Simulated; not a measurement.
## Electronic structure of C4H11GeN in real space

```xyz
17

C     1.3019    0.9237   -0.6654
C    -0.3816    1.6624    1.9931
C     0.1376    0.9595    3.2328
C    -1.3269    1.2688    3.1103
Ge   -0.4158    0.7294    0.2662
N    -1.7245    1.3052   -0.9185
H     2.1229    0.5304   -0.0468
H     1.2819    0.3767   -1.6197
H     1.5092    1.9849   -0.8758
H    -0.7372   -0.7558    0.5737
H    -2.6729    1.2686   -0.5462
H    -1.5711    2.2459   -1.2802
H    -0.1497    2.7327    1.9316
H     0.4515   -0.0870    3.1494
H     0.7336    1.5408    3.9432
H    -1.7427    2.0631    3.7381
H    -2.0169    0.4339    2.9440
```

Geometry: B3LYP/def2-SVP.

These are results of isolated molecule in a Gaussian basis; Kohn-Sham density functional theory, functional PBE0, not measurements.

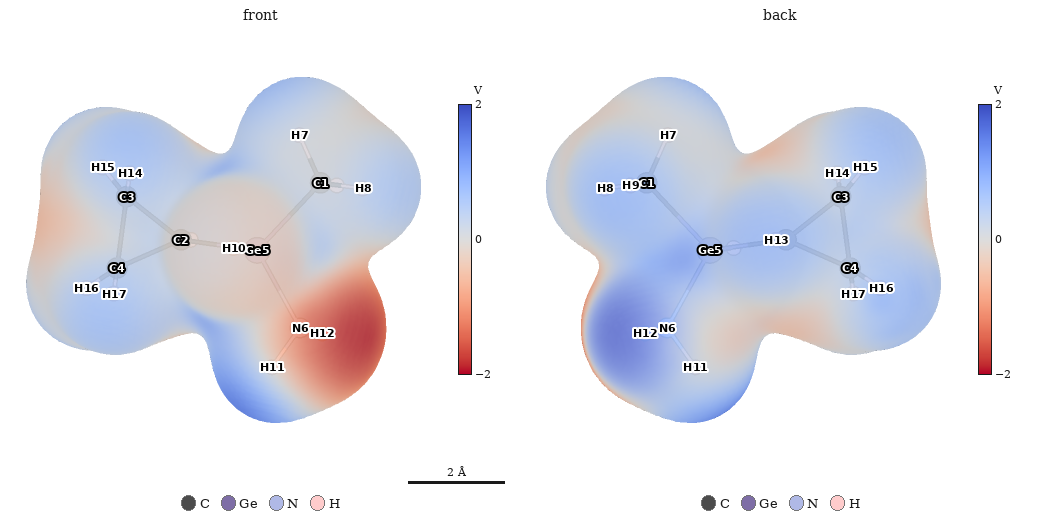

Figure 1. The molecular electrostatic potential painted on the density surface at 0.002 e/bohr³, seen from the front and from behind; the colour scale runs from red (negative) to blue (positive).

Question: Where is the surface potential most negative and most positive?

Answer: The most negative region (about −1.7 V, or −39 kcal/mol for a unit charge) lies over N6, the most positive (about +1.4 V, or +32 kcal/mol for a unit charge) over H11 and H12. N6 is a likely acceptor of a hydrogen bond.

Question: How polar is the molecule by this calculation?

Answer: Its dipole moment is 1.47 D.

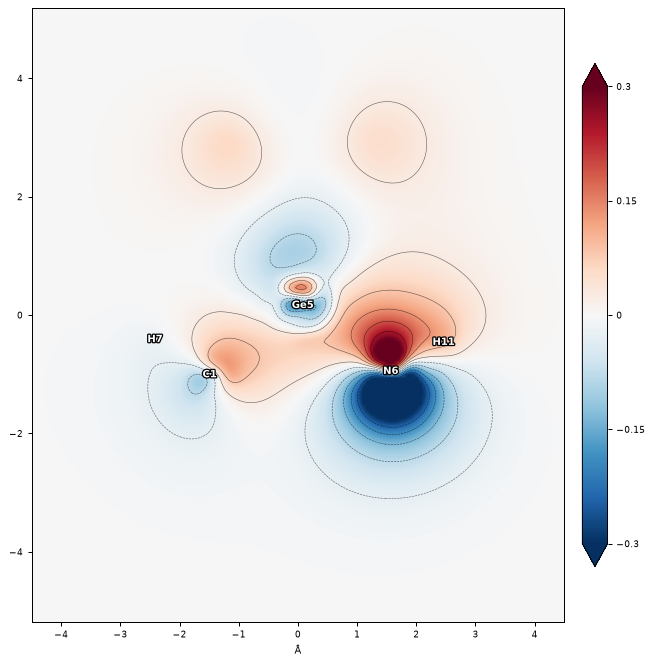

Figure 2. The HOMO on the plane of atoms C1, Ge5 and N6 (values in Å⁻³ᐟ²; the overall sign is arbitrary).

Question: Where does this orbital lie, and at what energy?

Answer: Its weight (Hirshfeld) is mainly on N6 (about 55 %), C2 (about 10 %) and Ge5 (about 10 %). Its energy is −6.95 eV.

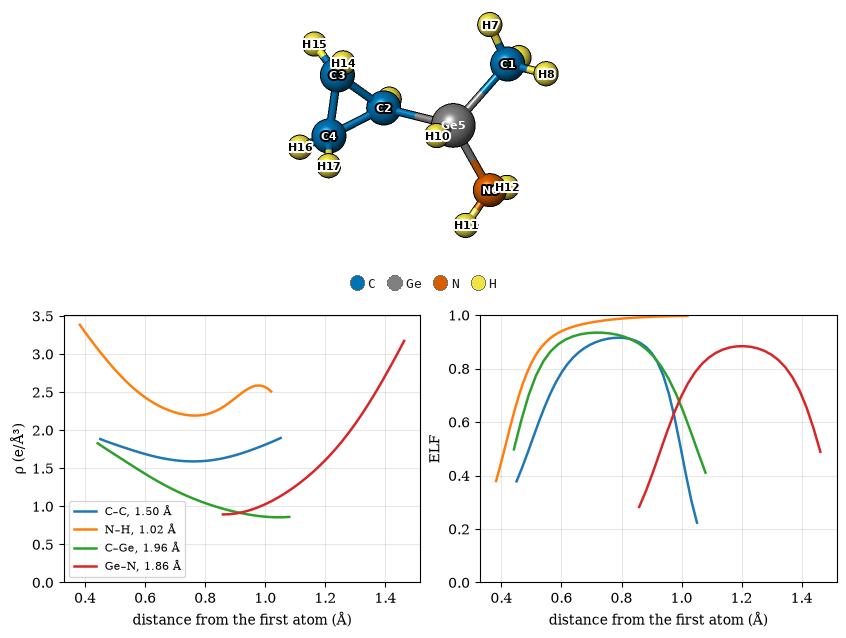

Figure 3. Total electron density and ELF along straight lines between neighbouring atoms. The curves leave out the atomic cores. The structure is drawn too.

Question: What can be read from the curves?

Answer: C–C (1.50 Å): the density is about 1.6 e/Å³ at the midpoint; the ELF peaks at about 0.90 between the atoms, as expected for a covalent bond.
N–H (1.02 Å): ρ at the midpoint is about 2.8 e/Å³; the ELF climbs to about 1 towards the hydrogen, as it does in any bond to H (an ordinary covalent bond to hydrogen).
C–Ge (1.96 Å): ρ is about 0.87 e/Å³ halfway; the ELF peaks at about 0.95 in the valence shell of C, 0.7 Å from its nucleus, and is about 0.70 at the midpoint.
Ge–N (1.86 Å): ρ is about 0.93 e/Å³ halfway; the ELF peaks at about 0.90 in the valence shell of N, 0.6 Å from its nucleus, and is about 0.50 at the midpoint.

Timing: the run behind this (17 atoms in its input) needed 6.9 s (wall time) on 4 threads of Arm Neoverse V2. The command was `dft run input.yaml --threads 4 --pin off --max-ram 7830MiB --events-out events.jsonl --progress --plain --runs-dir runs`. The host was shared, so the time is rough. The program was a development build.
